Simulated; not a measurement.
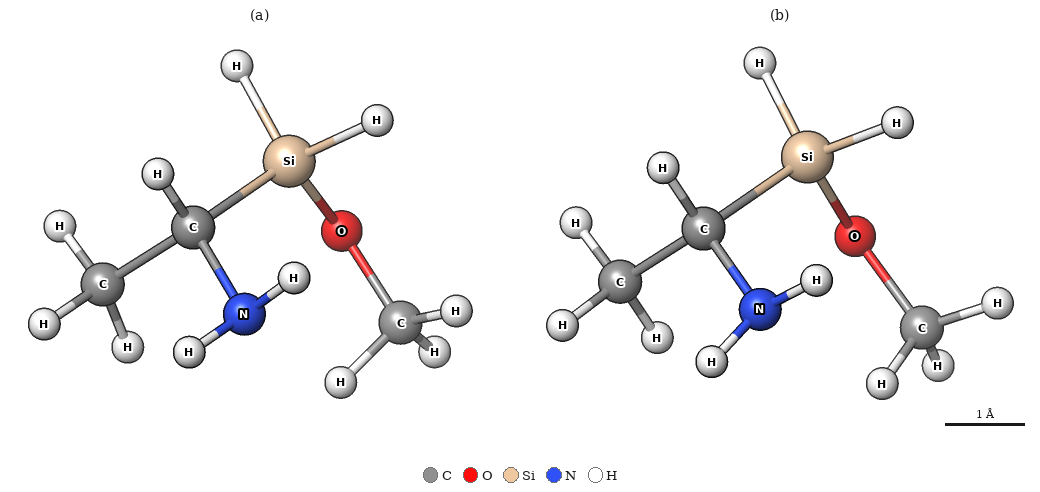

The structure of C3H11NOSi before (left) and after (right) a relaxation, at one scale.

Style: ball-and-stick. Shown at a tilt.

The run prepares the start of a later molecular dynamics calculation, from a guessed geometry.

Method: RKS PBE/6-31G. Settings: no spin polarisation; force threshold 0.02 eV/Å; at most 40 steps.

Describe what moved and what it gained.

The energy falls by 14.7 kcal/mol in 9 accepted moves (11 points after the start). The largest force component goes from 3.5 to 0.0097 eV/Å. The line search rejected the trial steps at points 3, 5 of the run, counted from 0. An H atom moves most after the best rigid fit: 0.46 Å. Largest moves by element: H 0.46 Å, C 0.15 Å, Si 0.12 Å, O 0.11 Å, N 0.10 Å. Some distances before and after: O–Si 1.650 → 1.754 Å, C–Si 1.853 → 1.938 Å, C–O 1.423 → 1.464 Å, C–C 1.579 → 1.538 Å. Bond angles that change, for instance: C–N–H 106.4° → 114.6°, N–C–H 106.6° → 113.9°, H–N–H 104.9° → 111.4°.

The PBE/6-31G relaxation behind this (17 atoms in its input) took 3.1 min of wall time on one thread of Intel Xeon at 2.5 GHz (Skylake/Cascade Lake), with a peak memory of 0.16 GiB. The host was shared, so the time is rough. The program was a development build.
